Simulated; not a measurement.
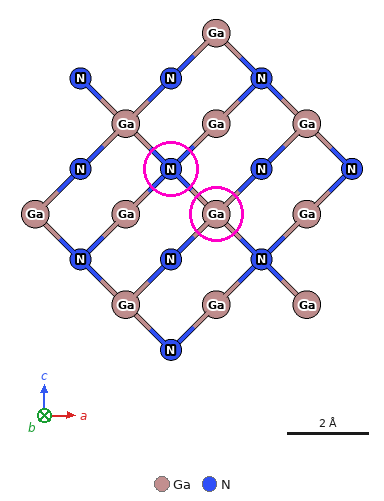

Perfect GaN. Style: ball-and-stick. Shown: the atoms within 4.6 Å of one point, in a slice 4.2 Å thick across the line of sight, along the b axis.

The calculation used DFT, PBEsol, PAW, plane waves. Settings: plane-wave cutoff 420 eV; k-point mesh 1 × 1 × 1; mesh shifted by (0.25, 0.25, 0.25); no spin polarisation. Fermi-Dirac smearing of 0.01 eV. The axes drawn are those of the host's conventional cell.

A gallium atom is taken out (a vacancy) and a nitrogen atom is taken out (a vacancy), the two sites 1.9 Å apart at the ringed places, in charge state 0. The supercell has 64 sites, and the atoms are relaxed at the host's cell.

How do the neighbours respond?

Around the empty Ga site the host had 4 N at 1.95 Å; after relaxation the nearest atoms are 3 N at 2.11 to 2.12 Å. Around the empty N site the host had 4 Ga at 1.95 Å; after relaxation the nearest atoms are 3 Ga at 1.85 Å. Of the host's atoms, a nitrogen atom moves furthest from its site, by 0.17 Å.

The relaxed defect, seen from the same direction:

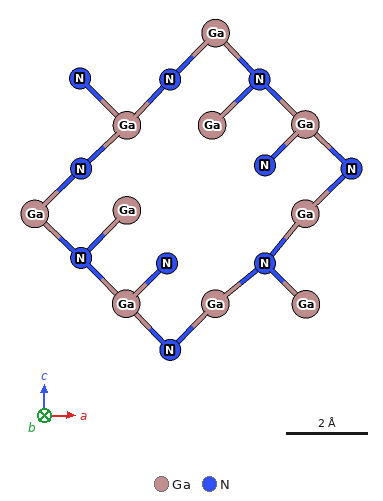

Timing: the PBEsol relaxation behind this (62 atoms in its input) took 8 s on one NVIDIA GB300 GPU, with 8 threads of Arm Neoverse V2. The command was `dft run in.yaml --threads 8 --pin off --max-ram 118750MiB --runs-dir r --events-out ev --progress --plain --backend cuda --devices 0,`. The machine was shared with other jobs. The program was a development build.
